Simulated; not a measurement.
**CS (carbon monosulfide) at CCSD/cc-pVTZ-DK (sfX2C)**

Aim: the vertical ionisation energy of CS (carbon monosulfide) at CCSD/cc-pVTZ-DK (sfX2C), from 2 runs. 

The calculation is run with an electronic-structure code.

7 further runs of the same task are left out: 7 set aside as unsound or not needed.

### Step 1. The structure to begin with

CS has 2 atoms, charge 0, and is taken as a singlet. SMILES: `[C-]#[S+]`. The bond length is the measured one.

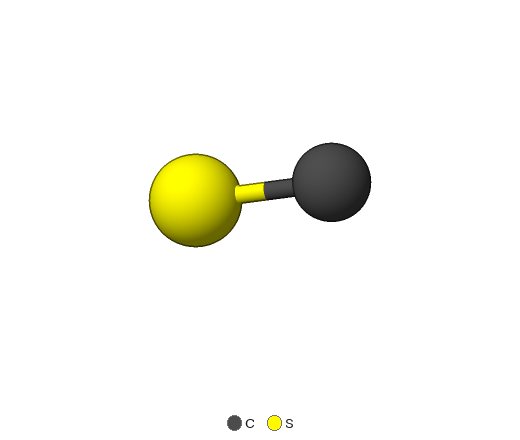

Viewed from a chosen angle; carbon dark grey, sulfur yellow.

### Step 2. The energy at CCSD/cc-pVTZ-DK (sfX2C)

Input file run.yaml:

```yaml
crystal:
  periodic: [false, false, false]
  atoms:
    - {symbol: C, position_ang: [0.000000, 0.000000, 0.000000]}
    - {symbol: S, position_ang: [0.000000, 0.000000, 1.534941]}
basis:
  gaussian:
    orbitals: cc-pVTZ-DK
hamiltonian:
  pseudopotentials: {relativity: scalar}
correlation:
  method: ccsd
  electrons: outside_noble_gas
accuracy: high
```

Started as:

```sh
$ dft run run.yaml --threads 1 --pin off --max-ram 2610MiB --events-out events.jsonl --progress --plain --runs-dir runs
```

Log (excerpt; [...] marks lines left out):

```text
Warning: RAYON_NUM_THREADS=1 ignored (pool sized by the plan → 1); use --threads N
Functional definition: HF
  name "HF"
[...]
891 factors; integrals over basis functions are off by at most 3.6e-9 eV
[...]
mean field -11876.36723351 eV, -436.4484457408 hartree, gradient 2.6e-8 eV, S^2 0.000000; 0 other end points of the search recorded, 0 dependent functions left out
6 core orbitals not correlated: weight in the atoms' cores, before any rotation towards them, 1.000 or more for the frozen orbitals, at most 0.000 for the correlated occupied ones
reference -11876.36723351 eV, -436.4484457408 hartree; 5, 5 occupied and 53, 53 virtual orbitals, 891 factors
second order -8.24826199 eV of doubles, -0.00000000 eV of singles
cycle   1  -8.24037466 eV  change    7.9e-3 eV  update   1.1e-1
[...]
cycle  20  -8.67742852 eV  change   6.1e-10 eV  update   1.1e-9
Total energy: -11885.04466204 eV, -436.7673353573 hartree
Relativity: scalar
```

It took 2.4 s on 1 thread of Intel Xeon Platinum 8488C (Sapphire Rapids), shared host; peak memory 0.19 GiB.

### Step 3. The doublet cation, same level

run.yaml: that of step 2 with these lines changed.

```diff
@@ -8,2 +8,6 @@
     orbitals: cc-pVTZ-DK
+total_charge: 1
+magnetization:
+  spin_polarized: true
+  initial_magnetization: 1
 hamiltonian:
```

Started as:

```sh
$ dft run run.yaml --threads 1 --pin off --max-ram 2610MiB --events-out events.jsonl --progress --plain --runs-dir runs
```

Log (excerpt; [...] marks lines left out):

```text
Warning: RAYON_NUM_THREADS=1 ignored (pool sized by the plan → 1); use --threads N
[... 2 set-up lines as earlier in the session ...]
[...]
891 factors; integrals over basis functions are off by at most 3.6e-9 eV
[...]
mean field -11866.47678479 eV, -436.0849784543 hartree, gradient 1.5e-8 eV, S^2 1.603750; 10 other end points of the search recorded, 0 dependent functions left out
determinant -11866.47678479 eV, -436.0849784543 hartree, with singles and doubles -11873.76280176 eV, -436.3527346391 hartree
determinant -11864.88974932 eV, -436.0266559765 hartree, with singles and doubles -11872.39605838 eV, -436.3025077464 hartree
6 core orbitals not correlated: weight in the atoms' cores, before any rotation towards them, 1.000 or more for the frozen orbitals, at most 0.000 for the correlated occupied ones
reference -11866.47678479 eV, -436.0849784543 hartree; 5, 4 occupied and 53, 54 virtual orbitals, 891 factors
second order -5.87779778 eV of doubles, -0.00000000 eV of singles
cycle   1  -7.25618515 eV  change   -3.9e-1 eV  update   2.7e-2
[...]
cycle  27  -7.33019626 eV  change  -7.6e-10 eV  update  3.0e-10
WARN: the results are in doubt because among natural orbitals full CI differs from the method by -0.085 eV
Total energy: -11873.80698106 eV, -436.3543581983 hartree
Relativity: scalar
In doubt: among natural orbitals full CI differs from the method by -0.085 eV
```

Run time: 17 s. Hardware: 1 thread of Intel Xeon Platinum 8488C (Sapphire Rapids), shared host; peak memory 0.29 GiB.

### Step 4. Outcome

At CCSD/cc-pVTZ-DK (sfX2C), 6 core orbitals frozen:

| quantity | value |
| --- | --- |
| singlet CS: total energy | -436.76734 Eh |
| singlet CS: correlation energy (6 core orbitals frozen) | -318.9 mEh |
| singlet CS: T1 diagnostic | 0.025 |
| doublet cation: total energy | -436.35436 Eh |
| doublet cation: correlation energy (6 core orbitals frozen) | -269.4 mEh |
| doublet cation: ⟨S²⟩ of the reference determinant | 1.604 |
| doublet cation: T1 diagnostic | 0.098 |
| vertical ionisation energy (to the doublet cation) | 11.238 eV |

In words: Removing an electron at fixed nuclei costs 11.24 eV (1084 kJ/mol). The T1 diagnostic (singlet CS) of 0.025 is above the customary mark for such species, so a single reference may not serve. ⟨S²⟩ (doublet cation) is 1.60 where a pure doublet has 0.75: the reference is spin-contaminated. The T1 diagnostic (doublet cation) of 0.098 is above the customary mark for such species, so a single reference may not serve.
